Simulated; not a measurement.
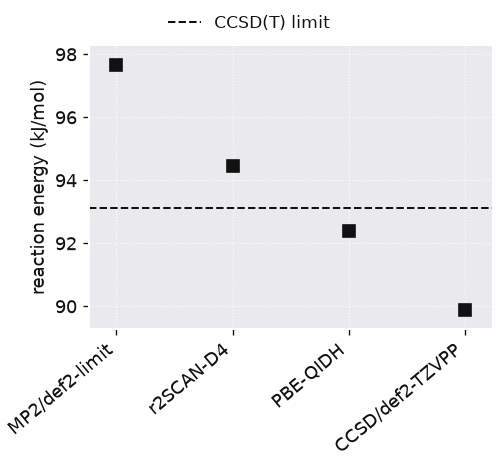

Electronic reaction energy of C₂H₇FSeSi (C[Si](C)(F)[SeH]) + AlNH₄SO ([NH2][Al]([OH])[SH]) → CH₅FSeSi (C[SiH](F)[SeH]) + CH₆AlNOS (C[NH][Al]([OH])[SH]) (SMILES in brackets) at several levels (functionals in def2-TZVPP unless a basis is named), isolated molecules at PBE0-D4 triple-zeta geometries, minima by their frequencies, no zero-point or thermal terms. The line is frozen-core CCSD(T) at the basis limit (MP2 extrapolated from triple and quadruple zeta, plus CCSD(T) less MP2 in a smaller set). PBE-QIDH holds a correlation term that converges slowly with the basis, so part of the distance to the limit is basis error. No dispersion term is added to PBE-QIDH. The distance of CCSD/def2-TZVPP to the limit includes basis error.

### Which level comes closest to the line (CCSD(T) limit), and which misses most?

Closest PBE-QIDH (92.4 kJ/mol), against 93.1 kJ/mol; farthest MP2/def2-limit (97.7 kJ/mol).

### Give the values.

```tsv
level	kJ/mol	less CCSD(T) limit
MP2/def2-limit	97.7	4.5
r2SCAN-D4	94.5	1.3
PBE-QIDH	92.4	−0.8
CCSD/def2-TZVPP	89.9	−3.2
CCSD(T) limit	93.1	0.0
```

Caveats: no scalar relativity up to krypton; outer-core shells are correlated without core-valence functions, which makes the correlated values less sure; one conformer of each flexible molecule.
